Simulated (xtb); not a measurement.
Molecular dynamics of C₄H₃N₃OSi (part 2 of 2)

C₄H₃N₃OSi; GFN2-xTB (xtb 6.7.1 later snapshot). The starting geometry was optimised with GFN2-xTB.

Geometry of the input (Å):
```
C  1.2451  -1.4959  -0.7053
O  1.0080  -0.2350  -0.1431
Si -0.2955  0.5964  0.2793
C  -1.4780  0.9649  -1.1246
N  -2.1885  1.1718  -1.9971
C  0.3981  2.1899  0.9449
N  0.7781  3.1835  1.3622
C  -1.3555  -0.2214  1.5880
N  -1.9906  -0.7438  2.3833
H  0.8519  -2.2841  -0.0607
H  0.7794  -1.5714  -1.6895
H  2.3244  -1.6103  -0.8034
```

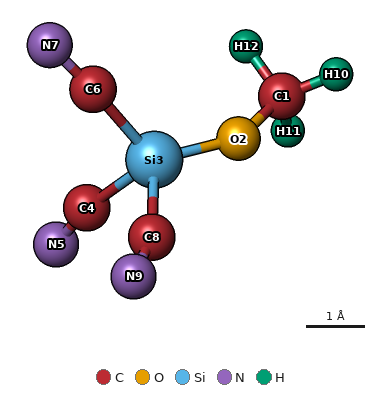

Fig. 1: The geometry at step 5 of the log (ball-and-stick view, seen at a tilt; atoms are numbered from 1 in the order of the input).

What the program printed, continued:
```
Wiberg/Mayer (AO) data.
largest (>0.10) Wiberg bond orders for each atom

 ---------------------------------------------------------------------------
     #   Z sym  total        # sym  WBO       # sym  WBO       # sym  WBO
 ---------------------------------------------------------------------------
     1   6      3.928 --    10      0.982    11      0.982    12      0.978
                             2      0.972
     2   8      2.367 --     3      1.248     1      0.972
     3  14      3.970 --     2      1.248     4      0.838     8      0.838
                             6      0.827
     4   6      3.899 --     5      2.938     3      0.838
     5   7      3.039 --     4      2.938
     6   6      3.899 --     7      2.948     3      0.827
     7   7      3.040 --     6      2.948
     8   6      3.899 --     9      2.938     3      0.838
     9   7      3.039 --     8      2.938
    10   1      0.997 --     1      0.982
    11   1      0.997 --     1      0.982
    12   1      0.994 --     1      0.978
 ---------------------------------------------------------------------------

Topologies differ in total number of bonds
Writing topology from bond orders to xtbtopo.mol

molecular dipole:
                 x           y           z       tot (Debye)
 q only:        0.658      -0.962      -0.451
   full:        1.037      -1.339      -0.632       4.595
molecular quadrupole (traceless):
                xx          xy          yy          xz          yz          zz
 q only:        0.284      -4.046       1.293      -1.883       1.803      -1.577
  q+dip:        1.272      -4.098       0.007      -1.914       0.943      -1.280
   full:        0.828      -5.889       1.266      -2.741       2.184      -2.094

           -------------------------------------------------
          | TOTAL ENERGY              -24.527136768918 Eh   |
          | GRADIENT NORM               0.000075314921 Eh/α |
          | HOMO-LUMO GAP               3.694460074008 eV   |
           -------------------------------------------------
           -------------------------------------------------
          |               Molecular Dynamics                |
           -------------------------------------------------
 trajectories on xtb.trj or xtb.trj.<n>

 MD time /ps        :    0.20
 dt /fs             :    0.50
 SCC accuracy       :    2.00
 temperature /K     :  200.00
 max steps          :   400
 block length (av.) :  5000
 dumpstep(trj) /fs  :   20.00    40
 dumpstep(coords)/fs: 1000.00  2000
 H atoms mass (amu) :     1
 # deg. of freedom  :    36
 SHAKE off
         time (ps)    <Epot>      Ekin   <T>   T     Etot       error
      0    0.00      0.00000   0.0399    0.    0.   -24.48723    0.0000
    200    0.10    -24.38822   0.0169  348.  297.   -24.49240    0.0022
 average properties
 Epot               :  -24.448497242543951
 Epot (accurate SCC):  -24.508875680088213
 Ekin               :   1.9331363190446069E-002
 Etot               :  -24.429165879353505
 T                  :   339.13152470517963
 normal exit of md()

------------------------------------------------------------------------
------------------------------------------------------------------------
 total:
 *  cpu-time:     0 d,  0 h,  0 min,  2.907 sec
 * ratio c/w:     1.000 speedup
 SCF:
 *  cpu-time:     0 d,  0 h,  0 min,  0.010 sec
 * ratio c/w:     1.000 speedup
 MD:
 *  cpu-time:     0 d,  0 h,  0 min,  2.889 sec
 * ratio c/w:     1.000 speedup
```

Standard error:
```
normal termination of xtb
```

Trajectory as extended XYZ (Å, eV, eV/Å), 10 frames, from step=0 to step=9:
```
12
Properties=species:S:1:pos:R:3 step=0 time_fs=0.0 energy=-667.41739
C     1.2451   -1.4959   -0.7053
O     1.0080   -0.2350   -0.1431
Si   -0.2955    0.5964    0.2793
C    -1.4780    0.9649   -1.1246
N    -2.1885    1.1718   -1.9971
C     0.3981    2.1899    0.9449
N     0.7781    3.1835    1.3622
C    -1.3555   -0.2214    1.5880
N    -1.9906   -0.7438    2.3833
H     0.8519   -2.2841   -0.0607
H     0.7794   -1.5714   -1.6895
H     2.3244   -1.6103   -0.8034
12
Properties=species:S:1:pos:R:3 step=1 time_fs=20.0 energy=-666.84662
C     1.3726   -1.3929   -0.8273
O     1.1018   -0.2979    0.0013
Si   -0.2769    0.5268    0.2296
C    -1.5483    0.8636   -1.0885
N    -2.2358    1.2473   -1.9220
C     0.3603    2.1337    0.8480
N     0.7289    3.0619    1.4087
C    -1.4123   -0.0512    1.5995
N    -2.0269   -0.6069    2.3712
H     1.1489   -2.1877   -0.1127
H     0.6044   -1.5204   -1.7219
H     2.4966   -1.4136   -1.1015
12
Properties=species:S:1:pos:R:3 step=2 time_fs=40.0 energy=-666.84510
C     1.4991   -1.3688   -0.8750
O     1.0965   -0.3539    0.0255
Si   -0.2611    0.4725    0.2102
C    -1.5304    0.8172   -1.1453
N    -2.3081    1.2793   -1.8426
C     0.3631    2.1293    0.8275
N     0.6999    3.0202    1.4461
C    -1.4055   -0.0381    1.5874
N    -2.1214   -0.4454    2.4179
H     1.6115   -2.4129   -0.5210
H     0.6808   -1.3492   -1.6832
H     2.4896   -0.9012   -1.2181
12
Properties=species:S:1:pos:R:3 step=3 time_fs=60.0 energy=-667.07698
C     1.6478   -1.2939   -0.9698
O     0.9996   -0.4656   -0.0154
Si   -0.2660    0.4687    0.2189
C    -1.4427    0.8581   -1.1747
N    -2.3519    1.2334   -1.7696
C     0.3579    2.0802    0.8853
N     0.6848    3.0358    1.4412
C    -1.4177   -0.1586    1.6070
N    -2.1764   -0.2433    2.4255
H     1.9713   -2.2433   -0.4959
H     0.9561   -1.5435   -1.7011
H     2.5088   -0.7434   -1.3154
12
Properties=species:S:1:pos:R:3 step=4 time_fs=80.0 energy=-666.84915
C     1.7443   -1.1947   -1.0400
O     0.9099   -0.5995   -0.0807
Si   -0.2667    0.4255    0.2503
C    -1.4316    0.9538   -1.1136
N    -2.3499    1.1509   -1.7639
C     0.3491    2.0531    1.0042
N     0.6821    3.0637    1.4031
C    -1.4121   -0.1672    1.5612
N    -2.2002   -0.1037    2.4204
H     2.1810   -1.9585   -0.3917
H     1.2670   -1.6807   -1.8240
H     2.5324   -0.6394   -1.3773
12
Properties=species:S:1:pos:R:3 step=5 time_fs=100.0 energy=-666.93265
C     1.8233   -1.1202   -1.0158
O     0.8040   -0.7365   -0.1487
Si   -0.2190    0.4229    0.2656
C    -1.4983    0.9834   -1.0073
N    -2.3060    1.1001   -1.8110
C     0.3564    2.0039    1.0506
N     0.6781    3.0591    1.3699
C    -1.4512   -0.0810    1.5792
N    -2.2180   -0.0625    2.4149
H     2.6032   -1.7587   -0.6775
H     1.3550   -1.5632   -1.9811
H     2.3029   -0.1848   -1.4139
12
Properties=species:S:1:pos:R:3 step=6 time_fs=120.0 energy=-666.92680
C     1.8300   -0.9486   -1.0193
O     0.6828   -0.8404   -0.1674
Si   -0.2205    0.3992    0.2679
C    -1.5003    0.9066   -0.9777
N    -2.2382    1.0970   -1.8330
C     0.4568    2.0083    0.9751
N     0.6842    3.0537    1.3854
C    -1.4357    0.0018    1.6385
N    -2.2594   -0.0869    2.4235
H     2.6582   -1.4724   -0.5090
H     1.5312   -1.5199   -2.0111
H     2.1456    0.0861   -1.4665
12
Properties=species:S:1:pos:R:3 step=7 time_fs=140.0 energy=-666.84946
C     1.7710   -0.7743   -1.0024
O     0.6163   -0.8677   -0.1786
Si   -0.2595    0.3830    0.3251
C    -1.4400    0.8206   -1.0817
N    -2.2114    1.1264   -1.8636
C     0.5451    2.0217    0.8363
N     0.7276    3.0016    1.3914
C    -1.3869    0.0149    1.7225
N    -2.2867   -0.1352    2.4381
H     2.4524   -1.2049   -0.2505
H     1.6984   -1.4158   -1.8929
H     2.0796    0.2223   -1.4283
12
Properties=species:S:1:pos:R:3 step=8 time_fs=160.0 energy=-666.82002
C     1.7622   -0.7041   -0.9286
O     0.6189   -0.8265   -0.1641
Si   -0.3214    0.4133    0.3204
C    -1.4087    0.8157   -1.1297
N    -2.1725    1.1416   -1.9220
C     0.5117    1.9771    0.7864
N     0.8463    2.9366    1.3289
C    -1.4138   -0.0417    1.8034
N    -2.2795   -0.1938    2.4976
H     2.7072   -0.9193   -0.3908
H     1.5986   -1.2937   -1.7418
H     1.7663    0.2535   -1.3596
12
Properties=species:S:1:pos:R:3 step=9 time_fs=180.0 energy=-667.18262
C     1.7945   -0.6620   -0.9300
O     0.6544   -0.7452   -0.0513
Si   -0.4134    0.3722    0.3079
C    -1.4958    0.9024   -1.1238
N    -2.1284    1.1462   -2.0407
C     0.4499    1.9947    0.8743
N     1.0256    2.9137    1.2220
C    -1.4693   -0.0930    1.7225
N    -2.2199   -0.2700    2.6035
H     2.7018   -0.7734   -0.3724
H     1.6774   -1.4465   -1.6695
H     1.8148    0.2952   -1.3661
```

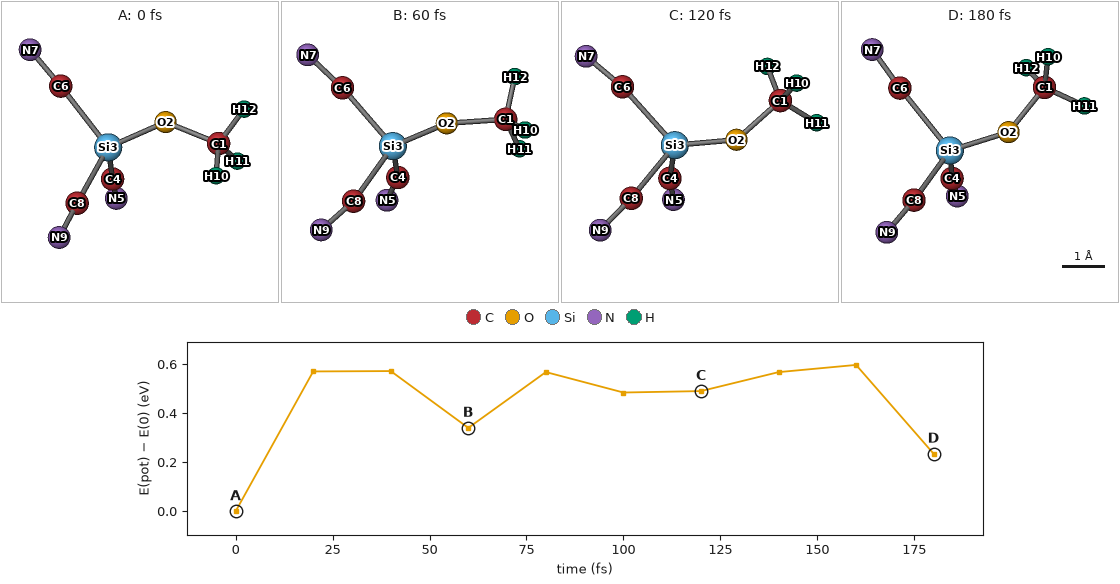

Fig. 2: Frames of the molecular dynamics (ball-and-stick, seen at a tilt) above the curves, on which the letters mark them. The trajectory kept here has 10 frames over 180 fs. The potential energy ends 0.235 eV above its first value. After an unweighted best fit of the last frame on the first, the root-mean-square displacement is 0.88 Å, and H10 has moved furthest (1.57 Å).

Summary:

```csv
quantity,value
outcome,finished
trajectory,"10 frames kept, 180 fs"
electrons treated,44
potential energy (first step),−24.527137 hartree
dispersion energy (first step),−0.009287 hartree
basis functions (first step),45
hardware,"1 thread of Arm Neoverse V1, 24 GiB of memory available, shared host"
wall time,3 s
peak memory,0.072 GiB
```

Notes:

Settings noted for this run: method = gfn2-xtb; task = md; geo = {"prev": "A"}; x = {"md_temperature": 200, "md_time": 0.2, "time_step": 0.5, "md_dump": 20, "hydrogen_mass": 1, "shake": 0, "nvt": "false"}. So short a trajectory is not equilibrated.
